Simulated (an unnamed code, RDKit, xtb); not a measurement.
**C3H7GeO: which of the isomers drawn lies lowest?**

A sample of isomers of C3H7GeO is drawn. Aim: find which of them has the lowest free energy at 298.15 K, then its properties. The sample is small against all isomers, and the most stable one of this formula need not be in it. One structure proposed beforehand is put among the starts (marked given), to see whether the search confirms or beats it.

Plan: many cheap relaxations first (GFN2-xTB), then density-functional screening, relaxation at PBE0-D3(BJ)/def2-SVP, vibrations (at GFN2-xTB) and a final energy. The numbers are computed, not measured.

4 further runs of the same task are left out: 4 set aside as unsound or not needed.

### Step 1. Drawing up candidates

Isomers were drawn by moving bonds and hydrogen atoms under normal valences; this is a sample, not all of them. O–O, O–halogen and N–halogen bonds and N–N–N chains are not drawn. That gives 40 candidates.

c006 [OH][GeH]1[CH2][CH][CH2]1; c007 [CH2][C@@H]1[CH2][Ge@H]1[OH]; c061 O[CH2][GeH]1[CH][CH2]1; c074 OC/[C]=[CH]\[GeH3]; c111 O[C@@H]1C[CH][GeH2]1; c129 C=[C][GeH2][CH2]O; c145 [CH2]C[CH2][GeH]=[O]; c213 [CH2][Ge@H]([OH])[CH]=C; c262 [CH2][GeH2]/[CH]=C\O; c271 [GeH3][O]C1[CH]C1; c287 [CH]=CO[CH2][GeH3]; c298 [CH3][Ge@@H]1[CH][C@@H]1O; c303 [CH2]O/C=[CH]\[GeH3]; c321 [CH2][GeH2]/[CH]=C/O; c334 [CH]=CC[O][GeH3]; c341 [CH2]/C=[CH]/[GeH2][OH]; c375 [CH2]/C=[CH]\[GeH2][OH]; c386 OC[C]1[CH2][GeH2]1; c426 [CH2][GeH2][O]C=C; c438 [CH2]/C=C/[O][GeH3]; c457 OC/[C]=[CH]/[GeH3]; c465 [CH2]/C=C\[O][GeH3]; c508 [CH2]O/C=[CH]/[GeH3]; c565 [CH3][Ge@@H]1[CH2][CH][O]1; c595 [CH2][C@H]1[GeH2][C@@H]1O; c607 C=C[CH][O][GeH3]; c621 [CH]=[CH][GeH2][CH2]O; c644 [CH]=[CH][Ge@H]([CH3])[OH]; c647 [CH2][C@@H]1C[O][GeH2]1; c648 [CH2]C(=C)[O][GeH3]; c670 [CH2][Ge]1([OH])[CH2][CH2]1; c680 [GeH3][CH2][C@@H]1[CH]O1; c688 C=[C][C@H](O)[GeH3]; c735 O[C@@H]1[CH][CH2][GeH2]1; c768 [CH2][C@@H]1[O][Ge@@H]1[CH3]; c775 [CH2][C@@H]1[O][Ge@H]1[CH3]; c891 [CH]1C[CH2][GeH2][O]1; c900 [CH2][C@@H]1[CH2][GeH2][O]1; c940 [CH3][Ge@@H]1[CH][C@H]1O; c950 [CH2][C@@H]1[CH2][Ge@@H]1[OH].

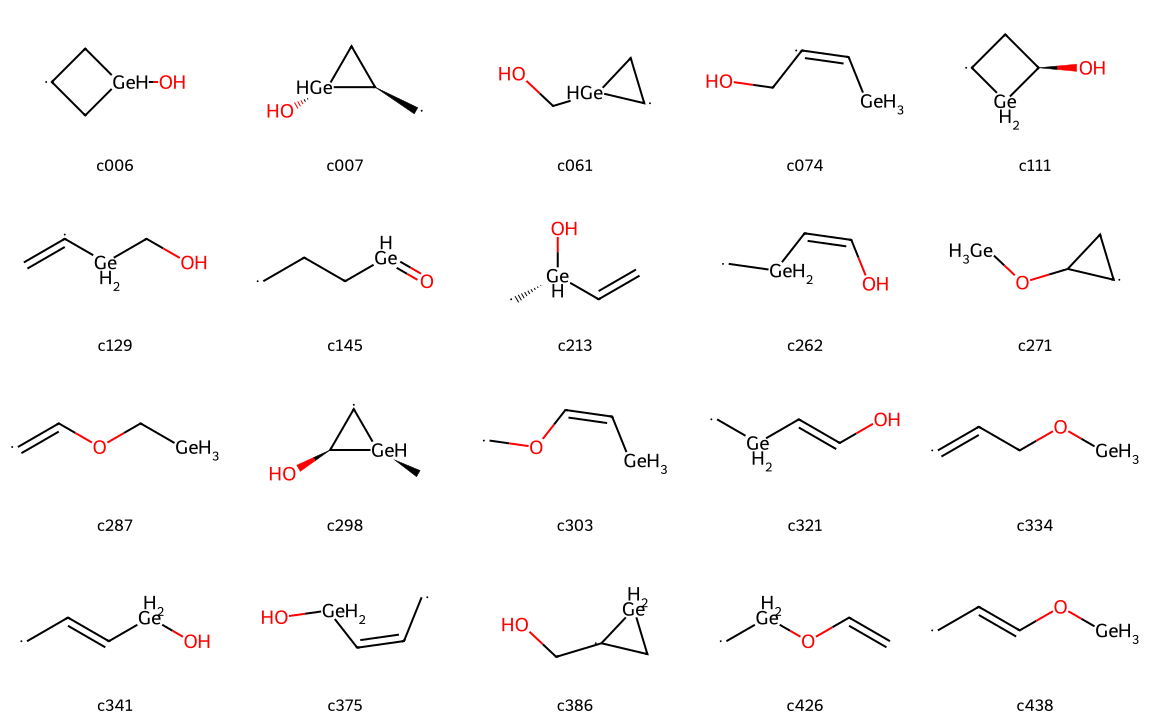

Structural formulas of the candidates (the first 20).

Candidates are built by distance geometry, with a force field where one applies, in up to four conformers (letters a to d). 1 start with atoms placed at random is added, to find patterns that the rules miss.

### Step 2. Search with GFN2-xTB

All 89 starts are relaxed the same way. One of them, c298a (drawn by moving bonds, embedded by distance geometry and UFF), in full:

The input, start.xyz:

```xyz
12
c298a
C     -0.023895    -0.812424     2.350952
C      1.409699     0.765597    -0.245512
C     -0.008770     0.835830    -0.416867
Ge     0.526629    -0.906561     0.449247
O     -0.682128     1.698914     0.462948
H      0.610444    -0.095550     2.862775
H      0.131873    -1.840754     2.806870
H     -1.051459    -0.502887     2.430403
H     -0.070197    -1.965039    -0.463735
H      1.928152     0.538272    -1.189330
H     -0.389408     0.770807    -1.418811
H     -0.129690     1.774977     1.261272
```

Launch:

```bash
xtb start.xyz --gfn 2 --opt --uhf 1
```

Standard output, shortened:

```text
* xtb version 6.7.1
[...]
          :  # basis functions                  33          :
[...]
          :  # electrons                        29          :
[...]
          :  Hamiltonian                  GFN2-xTB          :
[...]
          :  net charge                          0          :
          :  unpaired electrons                  1          :
[...]
   *** convergence criteria satisfied after 15 iterations ***
[...]
   *** GEOMETRY OPTIMIZATION CONVERGED AFTER 37 ITERATIONS ***
[...]
   *** convergence criteria satisfied after 3 iterations ***
[...]
         ::                     SUMMARY                     ::
         :::::::::::::::::::::::::::::::::::::::::::::::::::::
         :: total energy             -15.896008968643 Eh    ::
         :: gradient norm              0.000830050281 Eh/a0 ::
         :: HOMO-LUMO gap              3.315134768206 eV    ::
         ::.................................................::
         :: SCC energy               -16.074312688186 Eh    ::
         :: -> isotropic ES            0.017512282367 Eh    ::
         :: -> anisotropic ES          0.002482109172 Eh    ::
         :: -> anisotropic XC          0.005252045308 Eh    ::
         :: -> dispersion             -0.007115008268 Eh    ::
         :: repulsion energy           0.178303719542 Eh    ::
         :: add. restraining           0.000000000000 Eh    ::
         :: total charge               0.000000000000 e     ::
         :::::::::::::::::::::::::::::::::::::::::::::::::::::
[...]
        15        1.0000           -0.3279929              -8.9251 (HOMO)
        16                         -0.2061640              -5.6100 (LUMO)
[...]
     #   Z          covCN         q      C6AA      α(0)
     1   6 C        3.648    -0.158    23.937     7.030
     2   6 C        2.793    -0.150    31.848     9.245
     3   6 C        2.772     0.106    25.645     8.294
     4  32 Ge       2.690     0.125   218.809    28.851
     5   8 O        1.659    -0.373    20.341     6.088
     6   1 H        0.925     0.028     2.608     2.526
     7   1 H        0.925     0.041     2.438     2.442
     8   1 H        0.925     0.043     2.408     2.427
     9   1 H        0.918    -0.060     4.351     3.262
    10   1 H        0.926     0.040     2.443     2.444
    11   1 H        0.925     0.046     2.376     2.411
    12   1 H        0.805     0.312     0.685     1.300
[...]
     #   Z sym  total        # sym  WBO       # sym  WBO       # sym  WBO
 ---------------------------------------------------------------------------
     1   6 C    3.966 --     7 H    0.973     6 H    0.972     8 H    0.965
                             4 Ge   0.907
     2   6 C    3.941 --     3 C    1.783    10 H    0.955     4 Ge   0.953
                             5 O    0.123
     3   6 C    3.933 --     2 C    1.783     5 O    1.115    11 H    0.948
     4  32 Ge   2.924 --     2 C    0.953     1 C    0.907     9 H    0.858
     5   8 O    2.171 --     3 C    1.115    12 H    0.873     2 C    0.123
     6   1 H    0.999 --     1 C    0.972
     7   1 H    0.998 --     1 C    0.973
     8   1 H    0.998 --     1 C    0.965
     9   1 H    0.989 --     4 Ge   0.858
    10   1 H    0.998 --     2 C    0.955
    11   1 H    0.998 --     3 C    0.948
[...]
molecular dipole:
                 x           y           z       tot (Debye)
 q only:        0.212      -0.066       0.205
   full:        0.008      -0.030       0.296       0.757
molecular quadrupole (traceless):
[...]
          | TOTAL ENERGY              -15.896008968643 Eh   |
          | GRADIENT NORM               0.000830050281 Eh/α |
          | HOMO-LUMO GAP               3.315134768206 eV   |
           -------------------------------------------------
[...]
```

### Step 3. The minima found

89 of the 89 relaxations converged; 12 ended on a minimum already found. 77 distinct structures remain, the lowest 22 here:

| label | start | SMILES after | spin | energy (kcal/mol) | note |
| --- | --- | --- | --- | --- | --- |
| c145c | drawn | [CH3][CH2][CH2][Ge][O] ‡ | doublet | 0.0 | bonds changed |
| c145b | drawn | [OH][Ge]1[CH2]C[CH2]1 | doublet | 12.3 | bonds changed |
| c006a | drawn | [CH2][CH][CH2][GeH][OH] ‡ | doublet | 22.9 | bonds changed |
| c950a | drawn | [CH2][CH][CH2][GeH][OH] ‡ | doublet | 23.1 | bonds changed |
| c007a | drawn | [CH2][CH][CH2][GeH][OH] ‡ | doublet | 24.7 | bonds changed |
| c768a | drawn | [CH2][CH][O][GeH][CH3] ‡ | doublet | 25.9 | bonds changed |
| c775a | drawn | [CH2][CH][O][GeH][CH3] ‡ | doublet | 26.0 | bonds changed |
| c647a | drawn | [CH2][CH][CH2][O][GeH2] ‡ | doublet | 34.7 | bonds changed |
| c647b | drawn | [CH2][CH][CH2][O][GeH2] ‡ | doublet | 34.7 | bonds changed |
| c891a | drawn | [CH]1C[CH2][GeH2][O]1 | doublet | 36.8 |  |
| c891b | drawn | [CH]1C[CH2][GeH2][O]1 | doublet | 37.3 |  |
| c438a | drawn | [CH2]/C=C/[O][GeH3] | doublet | 37.7 |  |
| c607b | drawn | C=C[CH][O][GeH3] | doublet | 38.9 |  |
| c607a | drawn | C=C[CH][O][GeH3] | doublet | 40.4 |  |
| c648c | drawn | [CH2]C(=C)[O][GeH3] | doublet | 40.7 |  |
| c465a | given | [CH2]/C=C\[O][GeH3] | doublet | 41.3 |  |
| c375b | drawn | [CH2]/C=[CH]\[GeH2][OH] | doublet | 43.9 |  |
| c341a | drawn | [CH2]/C=[CH]/[GeH2][OH] | doublet | 44.0 |  |
| c341b | drawn | [CH2]/C=[CH]/[GeH2][OH] | doublet | 44.0 |  |
| c375c | drawn | [CH2]/C=[CH]\[GeH2][OH] | doublet | 44.5 |  |
| c341c | drawn | [CH2]/C=[CH]/[GeH2][OH] | doublet | 44.6 |  |
| c298a | drawn | [CH3][GeH][CH][CH][OH] ‡ | doublet | 50.3 | bonds changed |

‡ marks the bonded skeleton alone, with all bonds drawn single: no Lewis structure was assigned that passes a check against the bond lengths.

GFN2-xTB has no spin polarisation, so it can't rank spin states and is rough for open shells.

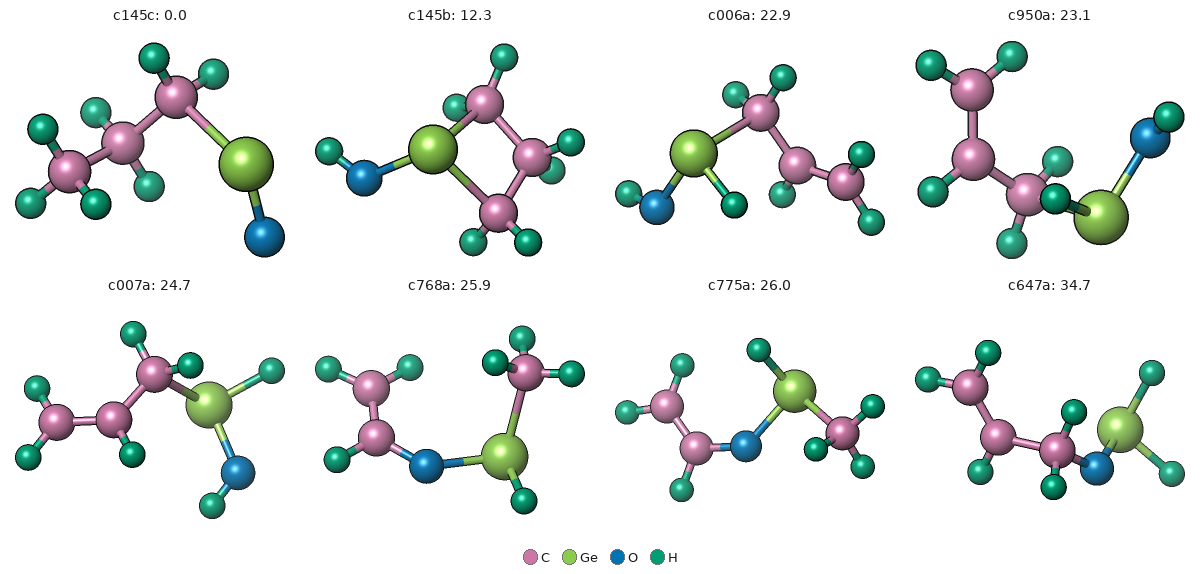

The 8 lowest minima that did not fall apart, with their GFN2-xTB energies in kcal/mol.

### Step 4. Second filter: single points

A choice of the minima (the low ones first, few conformers of a pattern, up to a cap) and the lowest that fell apart get a single point at r2SCAN-D4/def2-SVP on the tight-binding geometry, and one at HF/STO-3G for comparison. Within 30 kcal/mol but not screened, among others: c007a. The first, c145c:

The input, input.yaml:

```yaml
crystal:
  periodic: [false, false, false]
  atoms:
    - {symbol: C, position_ang: [0.036580, -0.417135, 0.660503]}
    - {symbol: C, position_ang: [-0.372405, 0.788191, -0.174076]}
    - {symbol: C, position_ang: [-0.401133, 2.053973, 0.627052]}
    - {symbol: Ge, position_ang: [1.702062, 2.633188, 1.108431]}
    - {symbol: O, position_ang: [2.709745, 2.376208, -0.101443]}
    - {symbol: H, position_ang: [-0.634154, -0.548211, 1.507512]}
    - {symbol: H, position_ang: [0.018482, -1.323802, 0.061209]}
    - {symbol: H, position_ang: [0.318110, 0.902903, -1.013440]}
    - {symbol: H, position_ang: [-1.371640, 0.617470, -0.595174]}
    - {symbol: H, position_ang: [-0.927429, 1.965266, 1.572153]}
    - {symbol: H, position_ang: [-0.736970, 2.922317, 0.064928]}
    - {symbol: H, position_ang: [1.050676, -0.274848, 1.036599]}
basis:
  gaussian:
    orbitals: def2-SVP
magnetization:
  spin_polarized: true
  initial_magnetization: 1
hamiltonian:
  xc: r2scan
  dispersion: d4
scf:
  lower_state_search: "off"
```

Launch:

```bash
dft run input.yaml --threads 2 --pin off --max-ram 4350MiB --events-out events.jsonl --progress --plain --runs-dir runs
```

Standard output, shortened:

```text
Warning: RAYON_NUM_THREADS=2 ignored (pool sized by the plan → 2); use --threads N
Functional definition: r2SCAN
  name "r2SCAN"
[...]
1374 factors; their error is unknown
[...]
mean field -61774.88869204 eV, -2270.1852869090 hartree, gradient 5.2e-6 eV, S^2 0.762289; 0 other end points of the search recorded, 0 dependent functions left out
reference -61774.88870391 eV, -2270.1852873453 hartree; 33, 32 occupied and 90, 91 virtual orbitals, 1374 factors
Total energy: -61774.95399762 eV, -2270.1876868450 hartree
Checks for a lower state left out: stability, starts, cluster_reference, orbital_swaps, neighbouring_geometries, increment
```

Run time: 3.3 s. Hardware: 2 threads of Intel Xeon Platinum 8488C (Sapphire Rapids), shared host; peak memory 0.18 GiB.

Relative energies in kcal/mol, each column from its lowest structure that stays in one piece:

| label | SMILES | spin | GFN2-xTB | HF/STO-3G | r2SCAN-D4/def2-SVP |
| --- | --- | --- | --- | --- | --- |
| c145b | [OH][Ge]1[CH2]C[CH2]1 | doublet | 12.3 | 2.3 | 0.0 |
| c145c | [CH3][CH2][CH2][Ge][O] ‡ | doublet | 0.0 | 0.0 | 7.4 |
| c950a | [CH2][CH][CH2][GeH][OH] ‡ | doublet | 23.1 | 33.9 | 9.2 |
| c006a | [CH2][CH][CH2][GeH][OH] ‡ | doublet | 22.9 | 31.2 | 9.7 |
| c775a | [CH2][CH][O][GeH][CH3] ‡ | doublet | 26.0 | 14.3 | 9.9 |
| c768a | [CH2][CH][O][GeH][CH3] ‡ | doublet | 25.9 | 14.7 | 10.7 |
| c670a | [CH2][CH2].[CH2][Ge][OH] ‡ | doublet | 53.5 | 57.8 | 35.1 |

‡ marks the bonded skeleton alone, with all bonds drawn single: no Lewis structure was assigned that passes a check against the bond lengths.

Measured from c145b, GFN2-xTB misplaces c145c by 20 kcal/mol against r2SCAN-D4/def2-SVP, so minima dropped on its energies alone could hide the lowest isomer.

### Step 5. Third filter: density-functional geometries

5 candidates are relaxed at PBE0-D3(BJ)/def2-SVP (chosen among the lowest in one piece). The first, c145b:

The input, input.yaml:

```yaml
crystal:
  periodic: [false, false, false]
  atoms:
    - {symbol: C, position_ang: [-1.320454, 0.399171, -0.866972]}
    - {symbol: C, position_ang: [-0.005586, 1.137944, -1.081378]}
    - {symbol: C, position_ang: [0.456287, 1.652545, 0.272321]}
    - {symbol: Ge, position_ang: [-0.762510, 0.145877, 1.125070]}
    - {symbol: O, position_ang: [-2.093085, 1.078854, 1.894641]}
    - {symbol: H, position_ang: [-1.486995, -0.427802, -1.550006]}
    - {symbol: H, position_ang: [-2.185932, 1.055690, -0.863109]}
    - {symbol: H, position_ang: [0.739288, 0.451519, -1.487266]}
    - {symbol: H, position_ang: [-0.135784, 1.963818, -1.789232]}
    - {symbol: H, position_ang: [0.015592, 2.610204, 0.537247]}
    - {symbol: H, position_ang: [1.532984, 1.690645, 0.399069]}
    - {symbol: H, position_ang: [-1.982743, 1.462608, 2.760173]}
basis:
  gaussian:
    orbitals: def2-SVP
relax:
  f_tol: 0.006
magnetization:
  spin_polarized: true
  initial_magnetization: 1
hamiltonian:
  xc: pbe0
  dispersion: d3bj
```

Launch:

```bash
dft run input.yaml --threads 2 --pin off --max-ram 4350MiB --events-out events.jsonl --progress --plain --runs-dir runs
```

Standard output, shortened:

```text
Warning: RAYON_NUM_THREADS=2 ignored (pool sized by the plan → 2); use --threads N
[...]
Functional definition: PBE0
  name "PBE0"
[...]
1353 factors; integrals over basis functions are off by at most 3.7e-4 eV
[...]
mean field -61765.18927664 eV, -2269.8288399676 hartree, gradient 7.5e-6 eV, S^2 0.755440; 0 other end points of the search recorded, 0 dependent functions left out
[...]
reference -61765.18930365 eV, -2269.8288409603 hartree; 33, 32 occupied and 90, 91 virtual orbitals, 1353 factors
relax step   1: F+E_penalty+E_count = -61765.41928543 eV  Δ(F+E_penalty+E_count) = +0.000e0 eV  max|allowed force component| = 1.241e0 eV/Å  Δτ_max = 0.0000 Å  (36 SCF iters, accepted)
[...]
relax step   3: F+E_penalty+E_count = -61765.60908844 eV  Δ(F+E_penalty+E_count) = -5.399e-2 eV  max|allowed force component| = 4.891e-1 eV/Å  Δτ_max = 0.0893 Å  (34 SCF iters, accepted)
[...]
Atom 2 at     0.445109     1.669844     0.263817 Å, force     0.000656    -0.001200     0.000886 eV/Å
Atom 3 at    -0.835612     0.324065     1.050399 Å, force    -0.000611     0.001832     0.000682 eV/Å
Atom 4 at    -2.169693     1.084249     1.987049 Å, force     0.002302    -0.000925     0.000024 eV/Å
Atom 5 at    -1.484099    -0.503968    -1.470857 Å, force     0.000456    -0.000140     0.000486 eV/Å
Atom 6 at    -2.209806     1.055242    -0.965547 Å, force    -0.000520     0.000243    -0.000118 eV/Å
Atom 7 at     0.762187     0.446514    -1.507182 Å, force     0.000638    -0.000190    -0.000664 eV/Å
Atom 8 at    -0.083957     1.960628    -1.870675 Å, force    -0.000570     0.000650    -0.000129 eV/Å
Atom 9 at     0.054727     2.673442     0.497848 Å, force     0.000008    -0.000009     0.000344 eV/Å
Atom 10 at     1.520548     1.637332     0.481627 Å, force    -0.000047    -0.000571    -0.000501 eV/Å
Atom 11 at    -1.913970     1.314653     2.887436 Å, force    -0.001392     0.000373    -0.001540 eV/Å
Dipole moment:     0.262200     0.056849     0.047379 e Å
```

It took 43 s on 2 threads of Intel Xeon Platinum 8488C (Sapphire Rapids), shared host; peak memory 0.46 GiB.

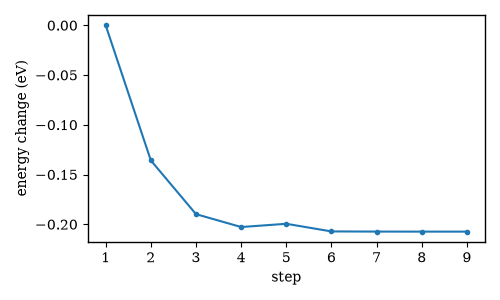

Energy along the run, all evaluated steps.

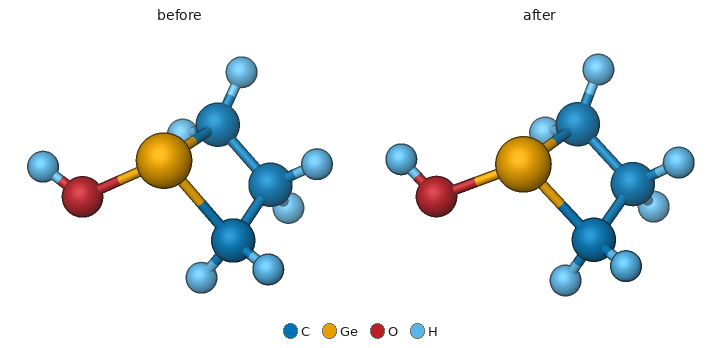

Before and after, at one scale.

After the run. Bond lengths: C1–C2 1.546 Å, C2–C3 1.544 Å, C1–Ge4 1.992 Å, C3–Ge4 2.017 Å, Ge4–O5 1.799 Å, C1–H6 1.098 Å, C1–H7 1.102 Å, C2–H8 1.101 Å, C2–H9 1.104 Å, C3–H10 1.102 Å, C3–H11 1.098 Å, O5–H12 0.964 Å. Some angles: C1–C2–C3 105.3°, C2–C1–Ge4 87.8°, C2–C3–Ge4 87.0°, C1–Ge4–C3 75.5°, C1–Ge4–O5 107.8°, C3–Ge4–O5 113.1°, C1–C2–H8 109.6°, C1–C2–H9 112.8°, C3–C2–H8 109.5°, C3–C2–H9 112.7°.

### Step 6. Ranking at PBE0-D3(BJ)/def2-SVP

| label | spin | r2SCAN-D4/def2-SVP (kcal/mol) | PBE0-D3(BJ)/def2-SVP, relaxed (kcal/mol) | time |
| --- | --- | --- | --- | --- |
| c145b | doublet | 0.0 | 0.0 | 43 s |
| c950a | doublet | 9.2 | 9.3 | 88 s |
| c006a | doublet | 9.7 | 9.6 | 73 s |
| c145c | doublet | 7.4 | 9.6 | 1.7 min |
| c775a | doublet | 9.9 | 11.5 | 72 s |

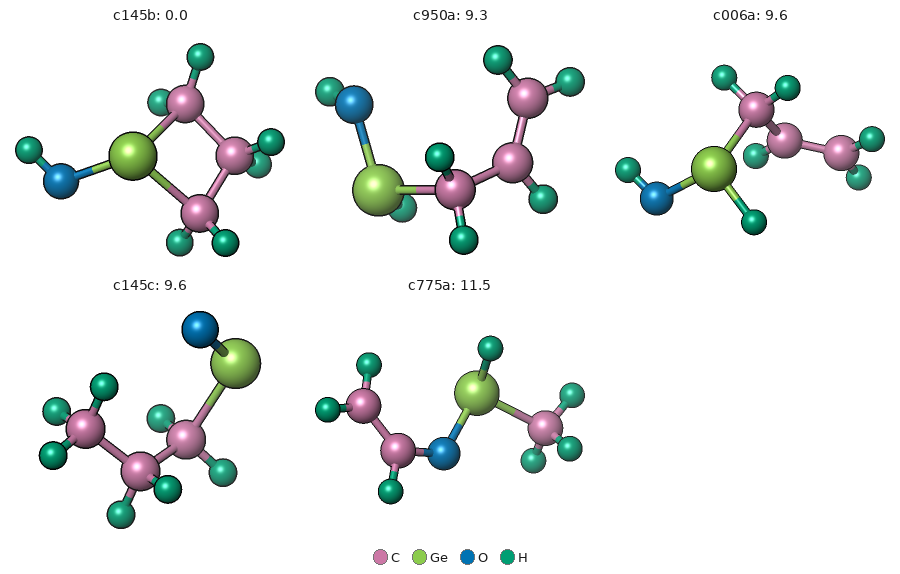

The relaxed structures, with energies at PBE0-D3(BJ)/def2-SVP in kcal/mol.

[end of part 1 of 2]
